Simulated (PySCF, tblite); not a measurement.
# C₃H₅PSe: changes of charge

Aim: compute the changes of charge of C₃H₅PSe (`C#C[P@H](C)=[Se]`).

Programs: tblite 0.8.0 and PySCF 2.14.0, with routines of our own; each step states its level. All values are computed. Atoms count from 0.

## Step 1: The system as given

10 atoms, charge 0, multiplicity 1; geometry from: start built from the parent or by distance geometry.

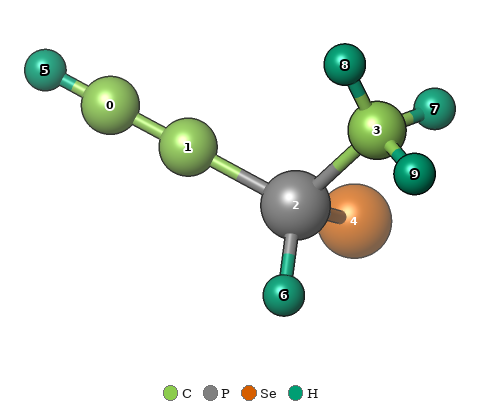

The starting geometry (carbon green, phosphorus grey, selenium orange, hydrogen teal).

## Step 2: Geometry optimisation with GFN2-xTB

Job settings and geometry (Å):

```
{"job": {"kind": "relax", "xc": "GFN2-xTB", "basis": "xTB"}, "charge": 0, "multiplicity": 1}
C      2.577500    -0.244500     0.150500
C      1.402400     0.172300     0.165600
P     -0.229800     0.744200     0.226100
C     -1.335100    -0.604500     0.587600
Se    -0.718300     1.326900    -1.744100
H      3.565600    -0.590500     0.109400
H     -0.375100     1.839200     1.106800
H     -1.950000    -0.821100    -0.299500
H     -0.832500    -1.552500     0.913800
H     -2.086700    -0.260100     1.367500
```

The run is started by

```console
$ OMP_NUM_THREADS=1 python redox_run.py task.json out
```

The driver reads the jobs from task.json and runs them one after another.

The log of the run:

```text
step      E/eV     max force
  0    -396.98157    4.539
  1    -396.76159   12.433
  2    -397.25193    0.994
  3    -397.28914    0.719
  4    -397.41049    1.003
  5    -397.42665    0.556
  6    -397.43631    0.206
  7    -397.44019    0.212
  8    -397.44918    0.334
  9    -397.45613    0.318
 10    -397.46187    0.217
 11    -397.46510    0.193
 12    -397.46803    0.182
 13    -397.47055    0.187
 14    -397.47237    0.127
 15    -397.47343    0.082
 16    -397.47414    0.084
 17    -397.47473    0.103
 18    -397.47525    0.081
 19    -397.47564    0.051
 20    -397.47597    0.058
 21    -397.47629    0.055
 22    -397.47654    0.053
 23    -397.47670    0.036
 24    -397.47684    0.040
 25    -397.47707    0.052
 26    -397.47750    0.084
 27    -397.47815    0.108
 28    -397.47881    0.085
 29    -397.47927    0.059
 30    -397.47959    0.055
 31    -397.48001    0.072
 32    -397.48072    0.117
 33    -397.48153    0.119
 34    -397.48215    0.072
 35    -397.48262    0.083
 36    -397.48310    0.084
 37    -397.48363    0.093
 38    -397.48417    0.081
 39    -397.48460    0.065
 40    -397.48500    0.073
 41    -397.48566    0.091
 42    -397.48685    0.178
 43    -397.49017    0.248
 44    -397.49839    0.285
 45    -397.48045    0.751
 46    -397.50110    0.371
 47    -397.49945    0.336
 48    -397.50611    0.156
 49    -397.50792    0.369
 50    -397.51021    0.141
 51    -397.51188    0.134
 52    -397.51863    0.279
 53    -397.52178    0.250
 54    -397.52327    0.115
 55    -397.52485    0.115
 56    -397.52516    0.074
 57    -397.52598    0.065
 58    -397.52714    0.084
 59    -397.52820    0.075
 60    -397.52874    0.078
 61    -397.52910    0.064
 62    -397.52937    0.044
 63    -397.52961    0.063
 64    -397.52982    0.079
 65    -397.52998    0.110
 66    -397.53016    0.065
 67    -397.53033    0.022
 68    -397.53046    0.036
 69    -397.53053    0.034
 70    -397.53059    0.019
 71    -397.53063    0.017
 72    -397.53068    0.018
 73    -397.53073    0.019
 74    -397.53079    0.026
 75    -397.53086    0.028
 76    -397.53094    0.024
 77    -397.53102    0.025
 78    -397.53106    0.027
 79    -397.53110    0.021
 80    -397.53113    0.017
 81    -397.53115    0.014
 82    -397.53117    0.014
 83    -397.53119    0.020
 84    -397.53123    0.036
 85    -397.53128    0.048
 86    -397.53135    0.043
 87    -397.53139    0.021
 88    -397.53140    0.009
```

Along the way: (not every step is listed) (the energy doesn't fall at every step)

```csv
step,energy from step 0 (eV),largest force (eV/Å)
0,0.0000,4.5395
1,0.2200,12.4326
2,-0.2704,0.9938
3,-0.3076,0.7186
4,-0.4289,1.0029
5,-0.4451,0.5560
6,-0.4547,0.2061
7,-0.4586,0.2120
8,-0.4676,0.3337
15,-0.4919,0.0824
22,-0.4950,0.0533
29,-0.4977,0.0586
36,-0.5015,0.0844
43,-0.5086,0.2480
50,-0.5286,0.1411
57,-0.5444,0.0646
64,-0.5482,0.0787
71,-0.5491,0.0165
78,-0.5495,0.0270
83,-0.5496,0.0200
84,-0.5497,0.0364
85,-0.5497,0.0476
86,-0.5498,0.0432
87,-0.5498,0.0212
88,-0.5498,0.0094
```

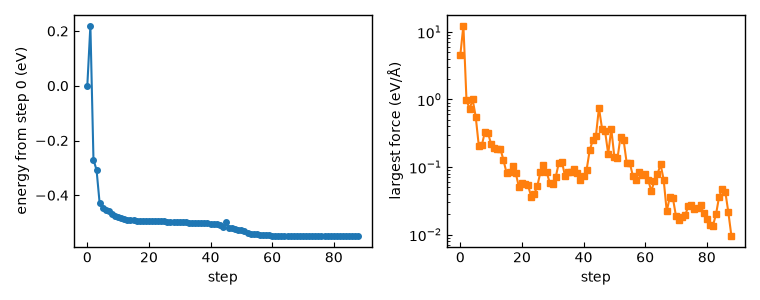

Energy and force, step by step.

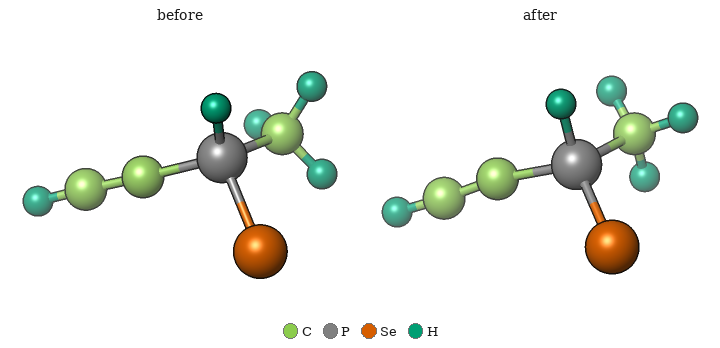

Before and after, at one scale.

Close pairs (by a distance rule), those that changed most:

```csv
bond,before (Å),after (Å),change (Å)
P2–C3,1.781,1.829,+0.048
C3–H9,1.137,1.090,-0.047
C0–C1,1.247,1.203,-0.044
C3–H8,1.121,1.088,-0.033
P2–Se4,2.112,2.079,-0.033
C1–P2,1.731,1.761,+0.031
P2–H6,1.413,1.398,-0.015
C3–H7,1.101,1.091,-0.010
```

The next job starts from the end point, and lists it.

## Step 3: Harmonic vibrations with GFN2-xTB

Job settings and geometry (Å):

```
{"job": {"kind": "ir", "xc": "GFN2-xTB", "basis": "xTB"}, "charge": 0, "multiplicity": 1}
C      2.485890    -0.293146     0.002080
C      1.362767     0.105476     0.165294
P     -0.263086     0.781882     0.123035
C     -1.341732    -0.607173     0.626477
Se    -0.772289     1.741720    -1.649117
H      3.466964    -0.664061    -0.076817
H     -0.232623     1.580527     1.270032
H     -1.331585    -1.348788    -0.173077
H     -0.998842    -1.057439     1.555767
H     -2.357698    -0.229689     0.740035
```

The log of the run:

```text
mode    cm-1     km/mol
  1      92.4      1.94
  2     130.0      0.38
  3     152.1      0.23
  4     172.6      0.45
  5     296.7      5.09
  6     312.7     11.54
  7     467.8      5.69
  8     656.0     23.68
  9     664.0      9.87
 10     670.2     19.59
 11     717.5     18.23
 12     754.7    125.07
 13     817.2     38.95
 14     872.9    287.78
 15     924.0    157.17
 16    1302.6     11.92
 17    1406.0      5.39
 18    1420.2      2.70
 19    2188.8     29.46
 20    2213.3    205.96
 21    2990.7      4.10
 22    2997.5      2.38
 23    3012.0      7.44
 24    3363.5     11.79
ZPE 171.038  H(298)-E 192.879  G(298)-E 85.692 kJ/mol  S 359.51 J/(mol K)
```

Hardware: 1 thread of AMD EPYC, shared host.

Which atoms move in the most intense modes:

```csv
cm⁻¹,km/mol,atoms
656,23.7,"H5 75 %, C0 15 %"
670,19.6,"P2 32 %, C0 22 %, C1 16 %"
755,125.1,"P2 39 %, C3 34 %, H7 15 %"
817,39.0,"H6 54 %, H9 16 %, H8 13 %"
873,287.8,"H6 32 %, H9 20 %, H8 17 %, P2 14 %"
924,157.2,"H6 39 %, H7 22 %, C3 14 %, H8 12 %"
2189,29.5,"C1 54 %, C0 34 %"
2213,206.0,H6 94 %
```

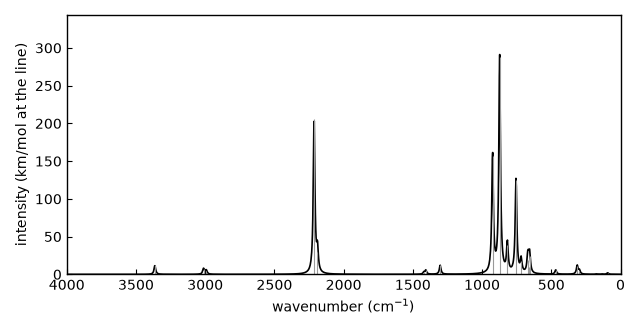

The infrared spectrum from these modes, unscaled. Lines are broadened to a width of 14 cm⁻¹ (Lorentzian).

## Step 4: Geometry optimisation at PBE0-D3(BJ)/ma-def2-SVP

The job, as its differences from that of step 3:

```diff
@@ -1,2 +1,2 @@
-{"job": {"kind": "ir", "xc": "GFN2-xTB", "basis": "xTB"}, "charge": 0, "multiplicity": 1}
+{"job": {"xc": "PBE0", "basis": "ma-def2-SVP", "d3": "d3bj", "grid": 1, "kind": "geom"}, "charge": 0, "multiplicity": 1}
 C      2.485890    -0.293146     0.002080
```

The log of the run:

```text
step   0  E = -2859.14483480  max force = 0.020131
step   1  E = -2859.14654754  max force = 0.003027
step   2  E = -2859.14659095  max force = 0.000412
step   3  E = -2859.14659760  max force = 0.000376
optimisation converged
```

Wall time 52 s (1 thread of AMD EPYC, shared host).

Step by step:

```csv
step,energy from step 0 (eV),largest force component (eV/Å)
0,0.0000,1.0352
1,-0.0466,0.1557
2,-0.0478,0.0212
3,-0.0480,0.0193
```

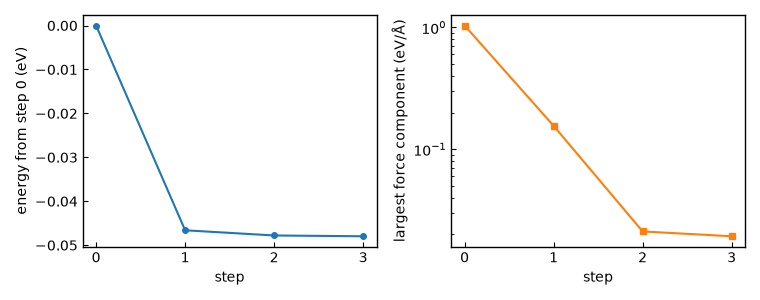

Energy and largest force along the relaxation.

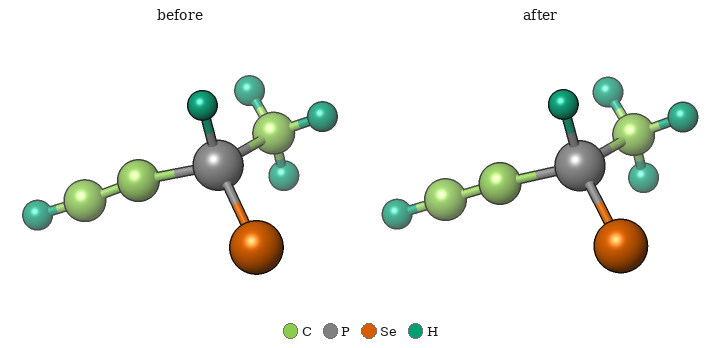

The geometry before (left) and after (right).

Close pairs (by a distance rule), those that changed most:

```csv
bond,before (Å),after (Å),change (Å)
C0–H5,1.052,1.076,+0.024
P2–H6,1.398,1.421,+0.023
P2–Se4,2.079,2.096,+0.017
C3–H8,1.088,1.100,+0.012
C0–C1,1.203,1.214,+0.012
P2–C3,1.829,1.818,-0.011
C3–H9,1.090,1.099,+0.009
C3–H7,1.091,1.099,+0.008
```

The next job starts from the end point, and lists it.

```csv
at the end point,value
point group (found at 0.08 Å tolerance),C1
"rotational constants (GHz, main isotopes)","4.001, 1.510, 1.165"
dipole moment (D),4.53
```

## Step 5: Single point (C₃H₅PSe): wB97X-D3(BJ)/ma-def2-TZVP

Geometry: PBE0-D3(BJ)/ma-def2-SVP.

Job settings and geometry (Å):

```
{"job": {"kind": "sp", "xc": "wB97X", "basis": "ma-def2-TZVP", "d3": "d3bj", "grid": 2}, "charge": 0, "multiplicity": 1}
C      2.484143    -0.309657     0.032945
C      1.353469     0.126312     0.113532
P     -0.284210     0.791782     0.117080
C     -1.322798    -0.616510     0.611313
Se    -0.853166     1.799593    -1.630033
H      3.487570    -0.690844    -0.044046
H     -0.241024     1.585244     1.295158
H     -1.305800    -1.358548    -0.198724
H     -0.951017    -1.063406     1.544841
H     -2.351502    -0.252845     0.742255
```

The log of the run:

```text
coarse grid: 41648 points
cycle   1  E = -2860.1714012294  dE = -1.860e-01  |g| = 5.067e-01  |ddm| = 2.842e+00
cycle   2  E = -2860.2023955475  dE = -3.099e-02  |g| = 4.108e-01  |ddm| = 1.120e+00
cycle   3  E = -2860.2469607102  dE = -4.457e-02  |g| = 1.070e-01  |ddm| = 5.252e-01
cycle   4  E = -2860.2489799145  dE = -2.019e-03  |g| = 3.753e-02  |ddm| = 1.013e-01
cycle   5  E = -2860.2493028105  dE = -3.229e-04  |g| = 1.573e-02  |ddm| = 5.435e-02
cycle   6  E = -2860.2493605486  dE = -5.774e-05  |g| = 2.434e-03  |ddm| = 2.173e-02
cycle   7  E = -2860.2493627876  dE = -2.239e-06  |g| = 8.078e-04  |ddm| = 6.403e-03
final grid: 85488 points
cycle   8  E = -2860.2493771420  dE = -2.452e-07  |g| = 6.513e-04  |ddm| = 4.040e-03
cycle   9  E = -2860.2493771888  dE = -4.678e-08  |g| = 5.968e-04  |ddm| = 1.107e-03
cycle  10  E = -2860.2493772437  dE = -5.492e-08  |g| = 1.150e-04  |ddm| = 4.790e-04
cycle  11  E = -2860.2493772502  dE = -6.461e-09  |g| = 6.851e-05  |ddm| = 1.727e-04
converged SCF energy = -2860.2493772502
```

It took 41 s on 1 thread of AMD EPYC, shared host; peak memory 0.81 GiB.

The fields below are evaluated on a grid from the run's orbitals.

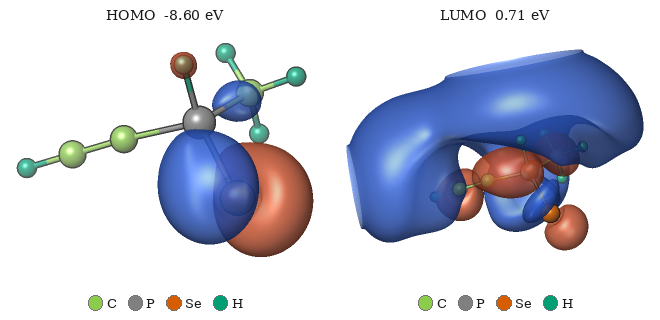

wB97X/ma-def2-TZVP orbitals near the gap, drawn at the value that encloses 70 % of each; the two colours are the two signs. The LUMO is diffuse and is cut off by the edge of the grid.

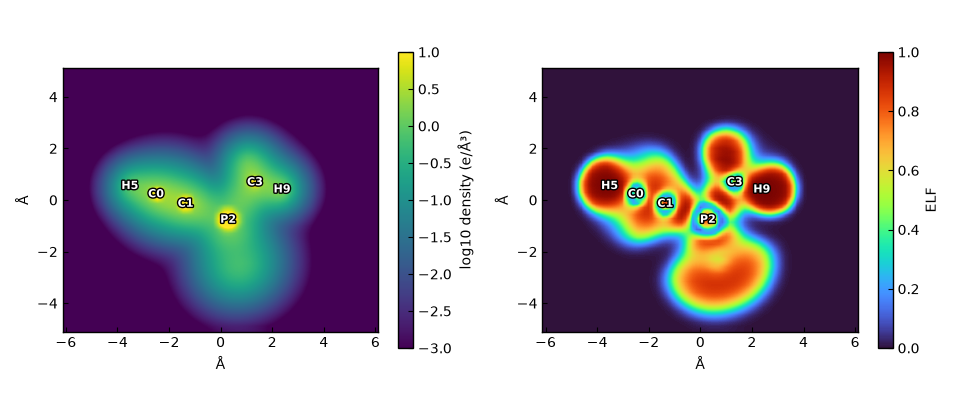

Density (left) and ELF (right) in a plane through or near 6 of the atoms.

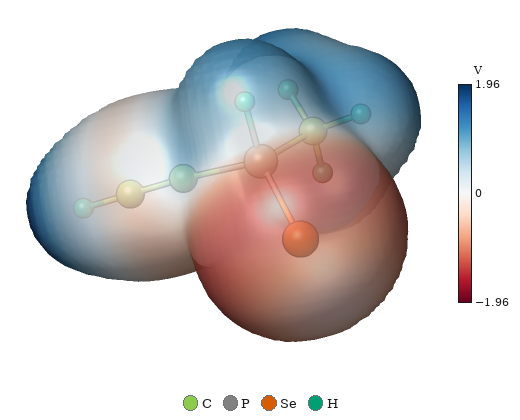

The potential that a unit positive charge feels on the 0.002 e/bohr³ surface, from -1.27 V near Se4 to 1.96 V near H5.

## Step 6: Single point (C₃H₅PSe+ (doublet)): wB97X-D3(BJ)/ma-def2-TZVP

Geometry: PBE0-D3(BJ)/ma-def2-SVP, that of another charge or spin state.

The job, as its differences from that of step 5:

```diff
@@ -1,2 +1,2 @@
-{"job": {"kind": "sp", "xc": "wB97X", "basis": "ma-def2-TZVP", "d3": "d3bj", "grid": 2}, "charge": 0, "multiplicity": 1}
+{"job": {"kind": "sp", "xc": "wB97X", "basis": "ma-def2-TZVP", "d3": "d3bj", "grid": 2}, "charge": 1, "multiplicity": 2}
 C      2.484143    -0.309657     0.032945
```

The log of the run:

```text
final grid: 85488 points
cycle   1  E = -2859.9412887889  dE = -7.822e-10  |g| = 1.055e-05  |ddm| = 9.923e-05
converged SCF energy = -2859.9412887889
```

Wall time 3.4 min (1 thread of AMD EPYC, shared host); peak memory 0.82 GiB.

## Step 7: Optimising the geometry with GFN2-xTB

This step treats C₃H₅PSe+ (doublet), labelled `[CH]=[C+][P@H](C)=[Se]` (the label fixes atoms and charge, not where charge and spin sit).

Job settings and geometry (Å):

```
{"job": {"kind": "relax", "xc": "GFN2-xTB", "basis": "xTB"}, "charge": 1, "multiplicity": 2}
C      2.500400    -0.315800     0.027700
C      1.342700     0.135000     0.090500
P     -0.266800     0.784200     0.120300
C     -1.325300    -0.601900     0.590700
Se    -0.856400     1.795800    -1.618700
H      3.476600    -0.692600    -0.052800
H     -0.240600     1.591100     1.284200
H     -1.294400    -1.349500    -0.193700
H     -0.942000    -1.070200     1.543600
H     -2.360900    -0.255500     0.747600
```

The log of the run:

```text
step      E/eV     max force
  0    -384.69525    4.256
  1    -384.42368   12.195
  2    -384.87365    0.891
  3    -384.88407    0.293
  4    -384.88864    0.185
  5    -384.89073    0.194
  6    -384.89468    0.189
  7    -384.89695    0.145
  8    -384.89820    0.100
  9    -384.89875    0.070
 10    -384.89925    0.101
 11    -384.89971    0.091
 12    -384.90000    0.039
 13    -384.90015    0.034
 14    -384.90029    0.039
 15    -384.90045    0.051
 16    -384.90060    0.037
 17    -384.90072    0.032
 18    -384.90087    0.039
 19    -384.90106    0.065
 20    -384.90127    0.066
 21    -384.90145    0.039
 22    -384.90159    0.037
 23    -384.90176    0.041
 24    -384.90197    0.063
 25    -384.90215    0.050
 26    -384.90224    0.027
 27    -384.90228    0.020
 28    -384.90233    0.030
 29    -384.90240    0.044
 30    -384.90248    0.038
 31    -384.90252    0.016
 32    -384.90253    0.013
 33    -384.90255    0.011
 34    -384.90257    0.019
 35    -384.90259    0.017
 36    -384.90261    0.009
```

Along the way: (not every step is listed) (the energy doesn't fall at every step)

```csv
step,energy from step 0 (eV),largest force (eV/Å)
0,0.0000,4.2556
1,0.2716,12.1951
2,-0.1784,0.8915
3,-0.1888,0.2925
4,-0.1934,0.1848
5,-0.1955,0.1941
6,-0.1994,0.1891
7,-0.2017,0.1452
8,-0.2029,0.1000
10,-0.2040,0.1010
12,-0.2047,0.0387
14,-0.2050,0.0392
16,-0.2054,0.0366
18,-0.2056,0.0394
20,-0.2060,0.0662
22,-0.2063,0.0374
24,-0.2067,0.0628
26,-0.2070,0.0266
28,-0.2071,0.0302
30,-0.2072,0.0377
31,-0.2073,0.0156
32,-0.2073,0.0127
33,-0.2073,0.0113
34,-0.2073,0.0192
35,-0.2073,0.0172
36,-0.2074,0.0094
```

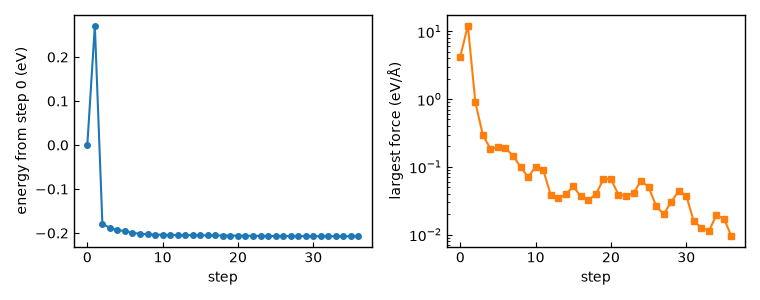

Energy and force, step by step.

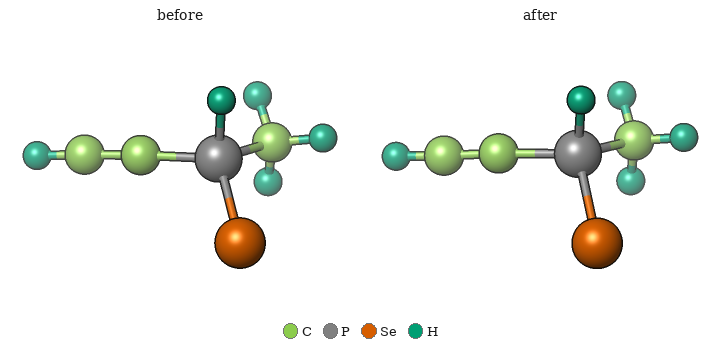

Before and after, at one scale.

Distances of close pairs at the start and the end, largest changes first:

```csv
bond,before (Å),after (Å),change (Å)
P2–Se4,2.096,2.185,+0.088
C0–C1,1.244,1.203,-0.041
C3–H8,1.129,1.091,-0.038
P2–H6,1.416,1.388,-0.029
C3–H9,1.103,1.091,-0.012
P2–C3,1.806,1.818,+0.012
C1–P2,1.736,1.747,+0.011
C3–H7,1.084,1.092,+0.008
```

The next job starts from the end point, and lists it.

## Step 8: Infrared spectrum with GFN2-xTB

Job settings and geometry (Å):

```
{"job": {"kind": "ir", "xc": "GFN2-xTB", "basis": "xTB"}, "charge": 1, "multiplicity": 2}
C      2.513567    -0.279833    -0.013149
C      1.392280     0.139815     0.104218
P     -0.242153     0.749564     0.200626
C     -1.357070    -0.625007     0.616680
Se    -0.792887     1.777047    -1.647105
H      3.497461    -0.653330    -0.089479
H     -0.231082     1.631255     1.272174
H     -1.345719    -1.362458    -0.188763
H     -1.025748    -1.103159     1.539797
H     -2.375219    -0.253466     0.744267
```

The log of the run:

```text
mode    cm-1     km/mol
  1      93.0      1.53
  2     143.1      0.60
  3     156.2      0.24
  4     160.8      0.87
  5     286.6      7.08
  6     315.3     12.58
  7     386.4      7.85
  8     676.6      6.05
  9     685.3     17.44
 10     688.3     11.16
 11     713.0     42.18
 12     767.1     63.25
 13     802.4     58.05
 14     882.3    119.06
 15     923.0     57.29
 16    1307.4     25.46
 17    1380.3     18.04
 18    1385.9     12.32
 19    2190.5     75.42
 20    2303.2     43.95
 21    2984.0     16.58
 22    2990.0     18.93
 23    2994.3      4.21
 24    3329.2     94.22
ZPE 170.732  H(298)-E 192.696  G(298)-E 83.466 kJ/mol  S 366.36 J/(mol K)
```

Which atoms move in the most intense modes:

```csv
cm⁻¹,km/mol,atoms
713,42.2,"H6 50 %, H5 14 %"
767,63.2,"C3 29 %, P2 27 %, H6 26 %"
802,58.0,"H6 51 %, P2 15 %"
882,119.1,"H8 33 %, H9 29 %, C3 16 %"
923,57.3,"H7 29 %, H6 26 %, C3 16 %, H9 13 %"
2190,75.4,"C1 56 %, C0 34 %"
2303,44.0,H6 97 %
3329,94.2,"H5 86 %, C0 13 %"
```

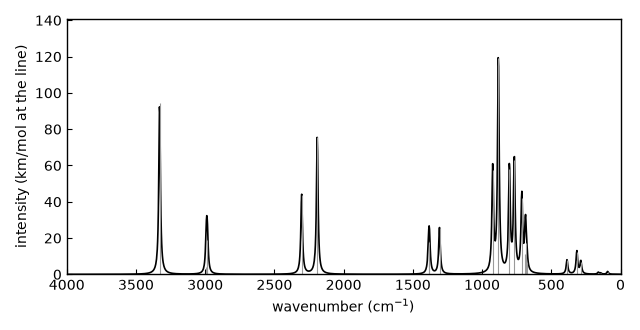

The infrared spectrum from these modes, unscaled. Lines are broadened to a width of 14 cm⁻¹ (Lorentzian).

(Continued in part 2 of 3.)
